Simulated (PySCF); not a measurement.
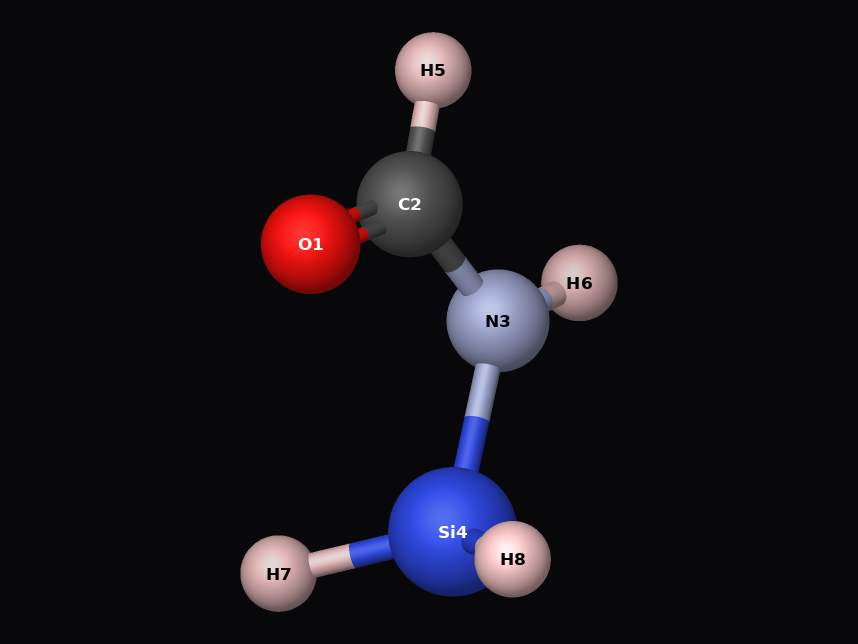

Charge 0, doublet. The computed structure is the end point of a GFN2-xTB optimisation. No frequency run is at hand to confirm it as a minimum. Level of theory: UKS B3LYP, pcH-1 on C H N O Si, non-relativistic (PySCF 2.14.0). Fermi-contact and spin-dipolar terms alone, no spin-orbit part.

Question. Which nucleus has the largest dipolar (anisotropic) hyperfine coupling?

Answer. 29Si at Si4: principal values −182.9, 91.3, 91.6 MHz.

List the isotropic and dipolar parts for the nuclei with the largest dipolar parts, one of each equivalent set.

```tsv
atom	isotope	a_iso (MHz)	dipolar part (MHz)
Si4	29Si	−435.1	−182.9, 91.3, 91.6
H7	1H	62.4	−10.0, 1.1, 8.9
H6	1H	6.2	−4.7, −3.3, 8.0
O1	17O	−16.3	−4.9, 2.2, 2.7
C2	13C	20.1	−2.5, −1.5, 4.0
H5	1H	−0.8	−2.0, −1.0, 3.0
N3	14N	15.4	−1.1, −0.6, 1.8
```

The geometry is semi-empirical. Around Si such bond lengths and angles can be off by a tenth of an ångström or more and by several degrees, and values that hang on the shape move with them.

The PySCF run behind this (8 atoms in its input) took 14 s on one thread of Arm Neoverse V2, with a peak memory of 0.52 GiB. The host was shared, so the time is rough.
